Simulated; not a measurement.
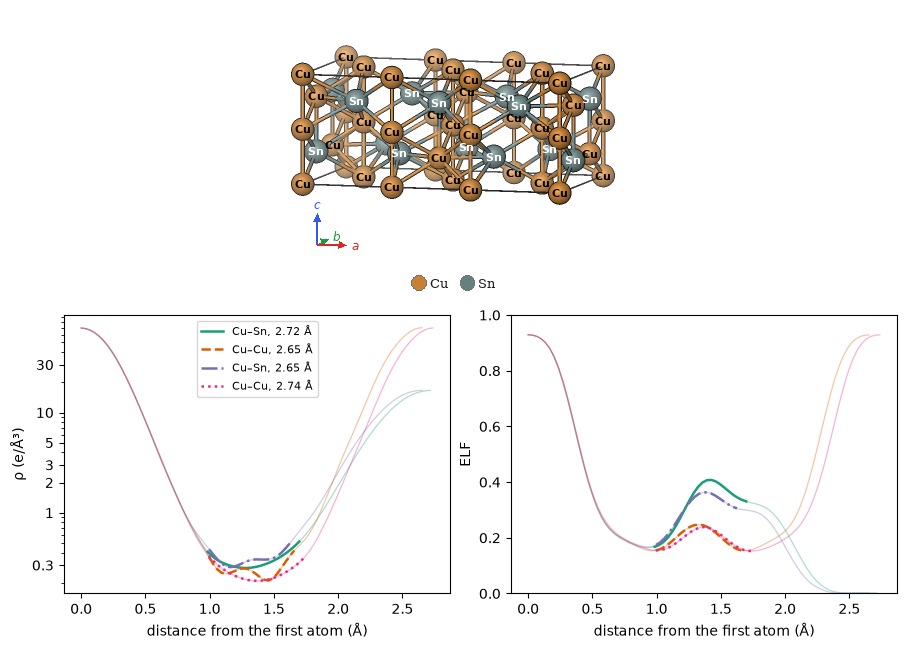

The picture shows: Cu₄Sn₃. Valence charge density (pseudo) and electron localisation function along straight lines between neighbouring atoms. Thin, pale parts lie inside the atomic spheres. The structure is drawn too.

Space group Cmcm; a generated structure, not necessarily the stable one; computed pressure about −3 GPa in this cell; computed without spin polarisation.

Computed with DFT r2SCAN, scalar-relativistic, plane waves, PAW.

Core electrons are frozen (PAW), and the valence fields are smoothed inside the atomic spheres.

Question: Compare the contacts.

Answer: Cu–Sn (2.72 Å): ρ is about 0.29 e/Å³ halfway; the ELF is about 0.40 at the midpoint.
Cu–Cu (2.65 Å): ρ is about 0.26 e/Å³ halfway; the ELF is about 0.25 at the midpoint; no shared electron pair shows on this line.
Cu–Sn (2.65 Å): ρ at the midpoint is about 0.34 e/Å³, with its minimum of 0.29 e/Å³ about 1.2 Å from Cu; the ELF is about 0.35 at the midpoint.
Cu–Cu (2.74 Å): ρ is about 0.21 e/Å³ halfway; the ELF is about 0.25 at the midpoint: no localised pair shows between them.

The r2SCAN single point behind this (14 atoms in its input) took 7.3 min of wall time on one thread of Intel Xeon 6975P-C (Granite Rapids), with a peak memory of 2.2 GiB. The command was `dft run input.yaml --threads 1 --pin off --max-ram 2560MiB --backend cpu --events-out ev --progress --plain --runs-dir out`. The host was shared, and the program was a development build.
